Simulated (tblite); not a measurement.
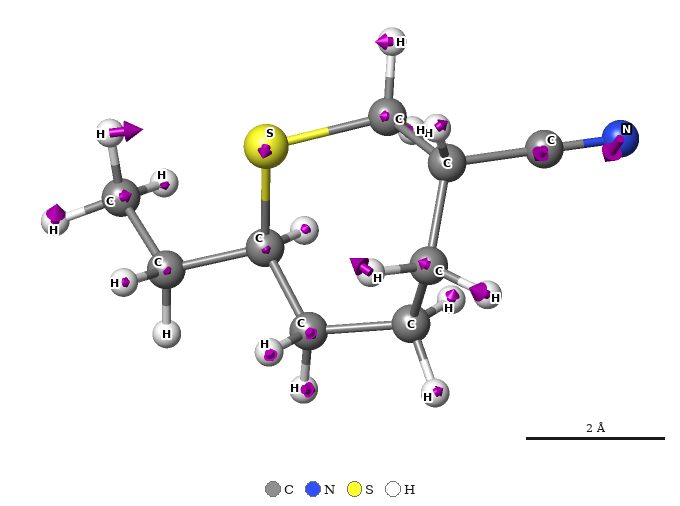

A relaxation of C9H15NS. The starting structure is drawn; purple arrows show the displacements, 2 times their true length. The two geometries are superimposed by the best rigid fit.

The picture is a ball-and-stick view, seen at a tilt.

All numbers below come from GFN2-xTB geometry optimisation, gas phase (tblite). 

Describe the change and its energy.

Answer. The N atom moves most after the best rigid fit: 0.31 Å. By element the largest moves are N 0.31 Å, H 0.25 Å, C 0.15 Å, S 0.11 Å. Some distances before and after: C–C 1.480 → 1.444 Å, C–H 1.111 → 1.094 Å, C–N 1.158 → 1.143 Å, C–C 1.535 → 1.525 Å. Among the angles between lasting bonds that change: C–C–H 106.2° → 109.4°, C–C–H 105.6° → 108.2°, C–C–C 116.5° → 114.0°. Over 74 geometry steps the energy falls by 0.135 eV. Cost: 0.98 s on 2 threads of AMD EPYC 7B13 (shared host).
